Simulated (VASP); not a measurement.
# HfW9: core-level shifts, part 3 of 4

Aim: how the core levels of HfW9 differ from atom to atom, with and without the screening of the hole.

VASP 6.6.1, plane waves and PAW; the level of theory is named at each step.

So far. Step 2 (Relaxation): The forces on the free atoms are under 0.05 eV/Å.

**4. Core hole, atom W5**

This step: final-state core hole with the electron kept at the Fermi level, PBEsol; plane waves and PAW (W, Hf_sv_GW, W) (VASP 6.6.1).

System of this step: HfW9. The cell holds 20 atoms: 18 W and 2 Hf. Cell: a = 6.340 Å, b = 5.491 Å, c = 22.966 Å, α = 90.0°, β = 90.0°, γ = 54.7°. It derives from W. Hf replaces host atoms (quarter in the top layer, both faces). Vacuum lies along c.

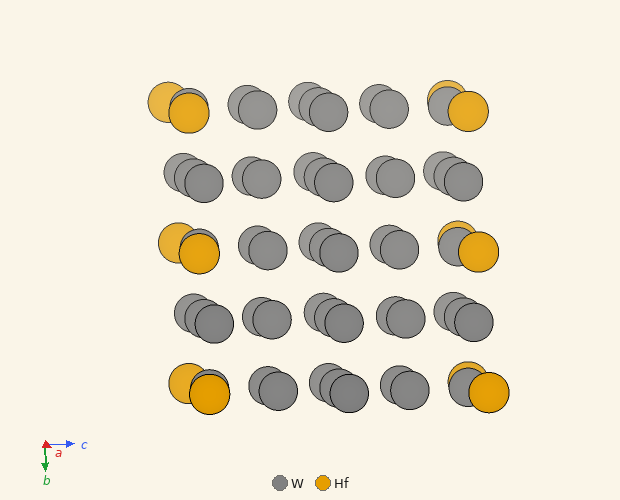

The cell of this step (tungsten grey, hafnium orange). 1×2×1 cells are drawn. Some periodic images of atoms are drawn too.

A core electron of W5 (4f) is moved to the Fermi level; this atom comes first in POSCAR as a species of its own.

Contents of INCAR:

```
SYSTEM = HfW9
PREC = Normal
ENCUT = 330
EDIFF = 1E-05
NELM = 120
ISMEAR = 0
SIGMA = 0.1
LREAL = Auto
ALGO = Fast
GGA = PS
NBANDS = 86
LASPH = .TRUE.
LWAVE = .FALSE.
LCHARG = .FALSE.
KPAR = 2
NCORE = 4
ICORELEVEL = 2
CLNT = 1
CLN = 4
CLL = 3
CLZ = 1
ISIF = 0
```

Contents of POSCAR:

```
HfW9
1.0
    6.3400000000      0.0000000000      0.0000000000
    3.1700000000      4.4830569927      0.0000000000
    0.0000000000      0.0000000000     22.9661139854
W Hf W
1 2 17
Direct
    0.5000000000      0.5000000000      0.6881205560
    0.0000000000      0.0000000000      0.7024276770
    0.0000000000      0.0000000000      0.2975723230
    0.5000000000      0.0000000000      0.6874191750
    0.0000000000      0.5000000000      0.6881205560
    0.7544174564      0.4911650871      0.5969582290
    0.2455825436      0.5088349129      0.5969582290
    0.7489008457      0.0000000000      0.5953683832
    0.2510991543      0.0000000000      0.5953683832
    0.0000000000      0.0000000000      0.5000000000
    0.5000000000      0.0000000000      0.5000000000
    0.0000000000      0.5000000000      0.5000000000
    0.5000000000      0.5000000000      0.5000000000
    0.7544174564      0.4911650871      0.4030417710
    0.2455825436      0.5088349129      0.4030417710
    0.7489008457      0.0000000000      0.4046316168
    0.2510991543      0.0000000000      0.4046316168
    0.5000000000      0.0000000000      0.3125808250
    0.0000000000      0.5000000000      0.3118794440
    0.5000000000      0.5000000000      0.3118794440
```

Contents of KPOINTS:

```
Automatic mesh
0
Gamma
5 5 1
0 0 0
```

The projector-augmented-wave data sets are W, Hf_sv_GW and W (PBE family, release 64).

Command:

```bash
$ mpirun -np 8 vasp_std
```

Log:

```text
[banner, memory and clock lines left out]
running    8 mpi-ranks, on    1 nodes
 distrk:  each k-point on    4 cores,    2 groups
 distr:  one band on    4 cores,    1 groups

 POSCAR found type information on POSCAR W HfW
 POSCAR found :  3 types and      20 ions
 [... a notice as in an earlier step ...]

 LDA part: xc-table for (Slater+PW92), standard interpolation
 POSCAR, INCAR and KPOINTS ok, starting setup
 FFT: planning ... GRIDC
 FFT: planning ... GRID_SOFT
 FFT: planning ... GRID
 WAVECAR not read
 entering main loop
       N       E                     dE             d eps       ncg     rms          rms(c)
DAV:   1     0.639434052900E+03    0.63943E+03   -0.45015E+04  2428   0.902E+02
DAV:   2    -0.235224831462E+03   -0.87466E+03   -0.83882E+03  2866   0.276E+02
DAV:   3    -0.320444545405E+03   -0.85220E+02   -0.82576E+02  2920   0.847E+01
DAV:   4    -0.324982047057E+03   -0.45375E+01   -0.44796E+01  3432   0.177E+01
DAV:   5    -0.325135295914E+03   -0.15325E+00   -0.15212E+00  3312   0.326E+00    0.211E+02
RMM:   6    -0.352170383745E+03   -0.27035E+02   -0.71354E+01  3013   0.170E+01    0.138E+02
RMM:   7    -0.979643573791E+03   -0.62747E+03   -0.91154E+02  4264   0.942E+01    0.110E+02
RMM:   8    -0.653981292999E+03    0.32566E+03   -0.30817E+02  4061   0.484E+01    0.724E+01
RMM:   9    -0.514478773358E+03    0.13950E+03   -0.15111E+02  3954   0.254E+01    0.781E+01
RMM:  10    -0.449589933860E+03    0.64889E+02   -0.71540E+01  4003   0.137E+01    0.803E+01
RMM:  11    -0.599090984598E+03   -0.14950E+03   -0.19759E+02  4141   0.247E+01    0.144E+02
RMM:  12    -0.375402304927E+03    0.22369E+03   -0.30207E+02  4054   0.303E+01    0.525E+01
RMM:  13    -0.304414902686E+03    0.70987E+02   -0.73195E+01  3711   0.163E+01    0.408E+01
RMM:  14    -0.309021858319E+03   -0.46070E+01   -0.41463E+01  4000   0.997E+00    0.315E+01
RMM:  15    -0.312723112097E+03   -0.37013E+01   -0.10383E+01  3941   0.514E+00    0.353E+01
RMM:  16    -0.299392756080E+03    0.13330E+02   -0.71371E+00  3585   0.415E+00    0.171E+01
RMM:  17    -0.297978918720E+03    0.14138E+01   -0.82924E+00  3564   0.464E+00    0.149E+01
RMM:  18    -0.300779028376E+03   -0.28001E+01   -0.78666E+00  3883   0.424E+00    0.315E+01
RMM:  19    -0.298677936871E+03    0.21011E+01   -0.86101E-01  3417   0.207E+00    0.257E+01
RMM:  20    -0.297803913992E+03    0.87402E+00   -0.30038E-01  3424   0.101E+00    0.219E+01
RMM:  21    -0.297232039612E+03    0.57187E+00   -0.31711E-01  3459   0.110E+00    0.166E+01
RMM:  22    -0.297473723279E+03   -0.24168E+00   -0.40849E-01  3573   0.115E+00    0.147E+01
RMM:  23    -0.296633501333E+03    0.84022E+00   -0.33418E-01  3660   0.990E-01    0.707E+00
RMM:  24    -0.296457365346E+03    0.17614E+00   -0.25096E-01  3892   0.745E-01    0.216E+00
RMM:  25    -0.296427461611E+03    0.29904E-01   -0.58027E-02  3958   0.416E-01    0.156E+00
RMM:  26    -0.296419786806E+03    0.76748E-02   -0.50471E-02  3889   0.315E-01    0.189E+00
RMM:  27    -0.296407286098E+03    0.12501E-01   -0.20877E-02  3590   0.261E-01    0.154E+00
RMM:  28    -0.296580222254E+03   -0.17294E+00   -0.27687E-01  4258   0.907E-01    0.693E+00
RMM:  29    -0.296569387439E+03    0.10835E-01   -0.55262E-02  3904   0.446E-01    0.661E+00
RMM:  30    -0.296376358809E+03    0.19303E+00   -0.10662E-01  4217   0.586E-01    0.910E-01
[...]
RMM:  36    -0.296374536790E+03    0.13795E-01   -0.33672E-03  3607   0.115E-01    0.694E-01
RMM:  37    -0.296371818482E+03    0.27183E-02   -0.49523E-03  3931   0.114E-01    0.297E-01
RMM:  38    -0.296370749148E+03    0.10693E-02   -0.28328E-03  3808   0.848E-02    0.137E-01
RMM:  39    -0.296370593969E+03    0.15518E-03   -0.13154E-03  3780   0.552E-02    0.278E-01
RMM:  40    -0.296370672629E+03   -0.78660E-04   -0.24283E-04  3343   0.294E-02    0.258E-01
RMM:  41    -0.296370638811E+03    0.33818E-04   -0.15343E-04  3178   0.239E-02    0.118E-01
RMM:  42    -0.296370739467E+03   -0.10066E-03   -0.38010E-04  3726   0.321E-02    0.209E-01
RMM:  43    -0.296370653161E+03    0.86306E-04   -0.16261E-04  3288   0.227E-02    0.627E-02
RMM:  44    -0.296370724573E+03   -0.71412E-04   -0.14271E-04  3072   0.182E-02    0.875E-02
RMM:  45    -0.296370714226E+03    0.10348E-04   -0.29054E-05  2030   0.114E-02    0.270E-02
RMM:  46    -0.296370795522E+03   -0.81297E-04   -0.33354E-05  2050   0.115E-02    0.105E-01
RMM:  47    -0.296370788323E+03    0.71992E-05   -0.14163E-05  1852   0.905E-03
   1 F= -.29637079E+03 E0= -.29633314E+03  d E =-.752972E-01
```

The job ended after 3.9 min (8 MPI ranks of AMD EPYC 7R43, shared host; peak memory 1.4 GiB; 31 min of CPU time).

OUTCAR, selected parts (step 4):

```text
 Subroutine GETGRP returns: Found  2 space group operations
 (whereof  2 operations were pure point group operations)

The static configuration has the point symmetry C_2 .

 Found     13 irreducible k-points:

   k-points           NKPTS =     13   k-points in BZ     NKDIM =     13   number of bands    NBANDS=     86

   NELECT =     133.0000    total number of electrons

 the core state eigenenergies are
   1-  1s -69490.5605  2s -12011.5504  2p -10505.1037  3s  -2783.7066  3p  -2337.7592
       3d  -1825.9563  4s   -584.4791  4p   -437.2087  4d   -250.9506  4f    -43.5292
       5s    -77.8457  5p    -40.1059
   2-  1s -65254.1151  2s -11152.5295  2p  -9789.7593  3s  -2535.8104  3p  -2128.8856
       3d  -1647.9658  4s   -505.3117  4p   -371.8601  4d   -199.5744  4f     -9.9418

   3-  1s -65253.9289  2s -11152.3360  2p  -9789.5661  3s  -2535.6200  3p  -2128.6951
       3d  -1647.7745  4s   -505.1249  4p   -371.6735  4d   -199.3879  4f     -9.7599

   4-  1s -69461.2450  2s -11982.0203  2p -10475.6146  3s  -2754.7180  3p  -2308.8301
       3d  -1796.7913  4s   -563.1646  4p   -416.9448  4d   -231.8174  4f    -26.6909
       5s    -72.2712  5p    -36.4280
   5-  1s -69460.6465  2s -11981.4223  2p -10475.0154  3s  -2754.1521  3p  -2308.2644
       3d  -1796.2203  4s   -562.6472  4p   -416.4324  4d   -231.3103  4f    -26.2035
       5s    -71.8804  5p    -36.0982
   6-  1s -69461.1562  2s -11981.9713  2p -10475.5620  3s  -2754.6971  3p  -2308.8091
       3d  -1796.7682  4s   -563.1851  4p   -416.9698  4d   -231.8484  4f    -26.7400
       5s    -72.4028  5p    -36.6046
   7-  1s -69461.1562  2s -11981.9713  2p -10475.5620  3s  -2754.6971  3p  -2308.8091
       3d  -1796.7682  4s   -563.1851  4p   -416.9698  4d   -231.8484  4f    -26.7400
       5s    -72.4028  5p    -36.6046
   8-  1s -69461.0693  2s -11981.8793  2p -10475.4702  3s  -2754.6076  3p  -2308.7196
       3d  -1796.6780  4s   -563.0992  4p   -416.8843  4d   -231.7631  4f    -26.6560
       5s    -72.3260  5p    -36.5331
   9-  1s -69461.0693  2s -11981.8793  2p -10475.4702  3s  -2754.6076  3p  -2308.7196
       3d  -1796.6780  4s   -563.0992  4p   -416.8843  4d   -231.7631  4f    -26.6560
       5s    -72.3260  5p    -36.5331
  10-  1s -69461.0702  2s -11981.8811  2p -10475.4719  3s  -2754.6104  3p  -2308.7224
       3d  -1796.6807  4s   -563.1036  4p   -416.8888  4d   -231.7678  4f    -26.6614
       5s    -72.3350  5p    -36.5451
  11-  1s -69461.0598  2s -11981.8720  2p -10475.4627  3s  -2754.6015  3p  -2308.7135
       3d  -1796.6718  4s   -563.0948  4p   -416.8801  4d   -231.7591  4f    -26.6529
       5s    -72.3268  5p    -36.5368
  12-  1s -69461.1105  2s -11981.9193  2p -10475.5104  3s  -2754.6449  3p  -2308.7569
       3d  -1796.7157  4s   -563.1322  4p   -416.9168  4d   -231.7951  4f    -26.6862
       5s    -72.3477  5p    -36.5498
  13-  1s -69461.1504  2s -11981.9589  2p -10475.5500  3s  -2754.6826  3p  -2308.7946
       3d  -1796.7537  4s   -563.1671  4p   -416.9515  4d   -231.8294  4f    -26.7194
       5s    -72.3755  5p    -36.5743
  14-  1s -69460.9840  2s -11981.8019  2p -10475.3921  3s  -2754.5370  3p  -2308.6490
       3d  -1796.6067  4s   -563.0391  4p   -416.8253  4d   -231.7056  4f    -26.6029
       5s    -72.2935  5p    -36.5120
  15-  1s -69460.9840  2s -11981.8019  2p -10475.3921  3s  -2754.5370  3p  -2308.6490
       3d  -1796.6067  4s   -563.0391  4p   -416.8253  4d   -231.7056  4f    -26.6029
       5s    -72.2935  5p    -36.5120
  16-  1s -69461.0528  2s -11981.8643  2p -10475.4551  3s  -2754.5928  3p  -2308.7048
       3d  -1796.6633  4s   -563.0848  4p   -416.8699  4d   -231.7488  4f    -26.6418
       5s    -72.3122  5p    -36.5188
  17-  1s -69461.0528  2s -11981.8643  2p -10475.4551  3s  -2754.5928  3p  -2308.7048
[...]
3d  -1796.2749  4s   -562.7015  4p   -416.4867  4d   -231.3646  4f    -26.2577
       5s    -71.9339  5p    -36.1506

 E-fermi :   1.6580

 k-point     1 :       0.0000    0.0000    0.0000
  band No.  band energies     occupation
    ...
     58       0.8467      2.00000
     59       1.0121      2.00000
     60       1.3808      1.99991
     61       1.5409      1.90215
     62       1.5846      1.70035
     63       1.8866      0.00123
     64       2.3047      0.00000
     65       2.3140      0.00000
     66       2.3830      0.00000
     67       2.4089      0.00000
    ...

 k-point     2 :       0.2000    0.0000    0.0000
  band No.  band energies     occupation
    ...
     59       0.9433      2.00000
     60       1.0217      2.00000
     61       1.1891      2.00000
     62       1.4041      1.99967
     63       1.5411      1.90158
     64       1.7466      0.21040
     65       1.8238      0.01900
     66       1.9571      0.00002
     67       1.9786      0.00001
     68       2.1242      0.00000
    ...

 POSITION                                       TOTAL-FORCE (eV/Angst)
 -----------------------------------------------------------------------------------
      4.75500      2.24153     15.80346         0.000000      0.000000     -1.137964
      0.00000      0.00000     16.13203         0.000000      0.000000      0.080296
      0.00000      0.00000      6.83408         0.000000      0.000000      0.200158
      3.17000      0.00000     15.78735         0.000000      0.000000      0.139015
      1.58500      2.24153     15.80346         0.000000      0.000000     -0.193143
      6.34000      2.20192     13.70981        -0.057972      0.154772      0.500288
      3.17000      2.28114     13.70981         0.057972     -0.154772      0.500288
      4.74803      0.00000     13.67330        -0.001714     -0.049746      0.033051
      1.59197      0.00000     13.67330         0.001714      0.049746      0.033051
      0.00000      0.00000     11.48306         0.000000      0.000000      0.031459
      3.17000      0.00000     11.48306         0.000000      0.000000      0.064394
      1.58500      2.24153     11.48306         0.000000      0.000000     -0.028038
      4.75500      2.24153     11.48306         0.000000      0.000000      0.071485
      6.34000      2.20192      9.25630        -0.007559      0.161538      0.053274
      3.17000      2.28114      9.25630         0.007559     -0.161538      0.053274
      4.74803      0.00000      9.29282        -0.001637      0.010474     -0.112783
      1.59197      0.00000      9.29282         0.001637     -0.010474     -0.112783
      3.17000      0.00000      7.17877         0.000000      0.000000     -0.128027
      1.58500      2.24153      7.16266         0.000000      0.000000     -0.020425
      4.75500      2.24153      7.16266         0.000000      0.000000     -0.026869
 -----------------------------------------------------------------------------------
    total drift:                               -0.000000      0.000000      0.024042

  FREE ENERGIE OF THE ION-ELECTRON SYSTEM (eV)
  ---------------------------------------------------
  free  energy   TOTEN  =      -296.3707883229 eV

  energy  without entropy=     -296.2954910879  energy(sigma->0) =     -296.33313971

[... 4 parts as in an earlier step ...]

[... 6 further parts left out ...]
```

This run has no spin polarisation. The data sets W and W keep the semicore shell frozen, which is cheaper and a little less accurate.

This step gave:

```yaml
free_energy_toten: -296.3708 eV
energy_at_zero_smearing: -296.3331 eV
fermi_energy: 1.658 eV
```

This is the reference for holes on W.

(Part 3 of 4 ends here.)

[Lines on the potential files, build, host, timing and source positions are cut from VASP's logs without a mark.]

[Logs are printed without paths, hosts, clocks, repeated set-up lines and the standing remarks that a program may print on its own settings, such as how far it seeks lower states.]

[Hosts, paths, dates, database ids (printed as entryN), source tags and the programs' standing remarks are cut or masked in the printed files.]
